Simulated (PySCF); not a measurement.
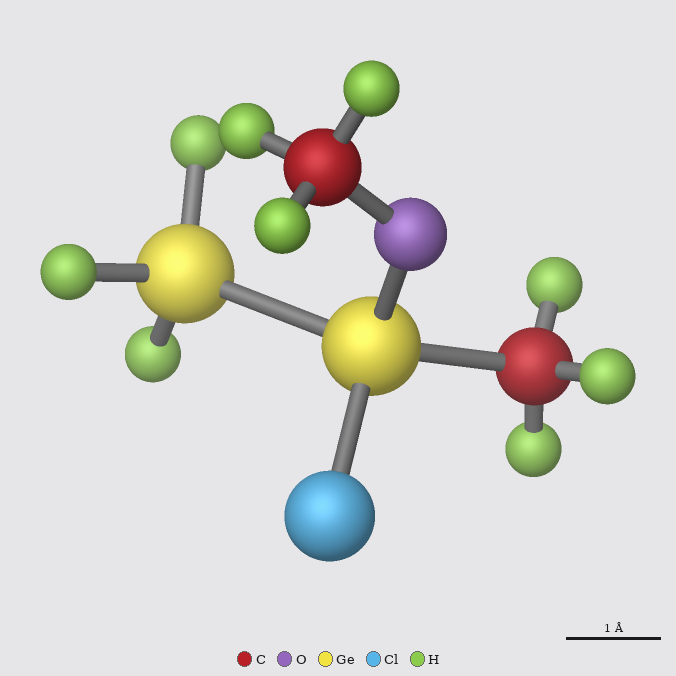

Rendered structure (ball-and-stick style). Every bond is drawn as one stick, whatever its order.

The computed structure is the end point of a GFN2-xTB optimisation. No frequency run is at hand to confirm it as a minimum.

> What is the molecular formula?

C2H9ClGe2O, 15 atoms: 2 carbon, 9 hydrogen, 1 chlorine, 2 germanium and 1 oxygen.

> What is its SMILES?

C[O][Ge@@]([CH3])([Cl])[GeH3]

> Count the bonded pairs by element.

6 C–H, 3 Ge–H, 1 C–O, 1 Ge–O, 1 C–Ge, 1 Cl–Ge, 1 Ge–Ge.

The run behind this (15 atoms in its input) needed 4.5 min of wall time on one thread of Intel Xeon at 2.5 GHz, with a peak memory of 1.3 GiB. The host was shared with other jobs, which can slow a run.
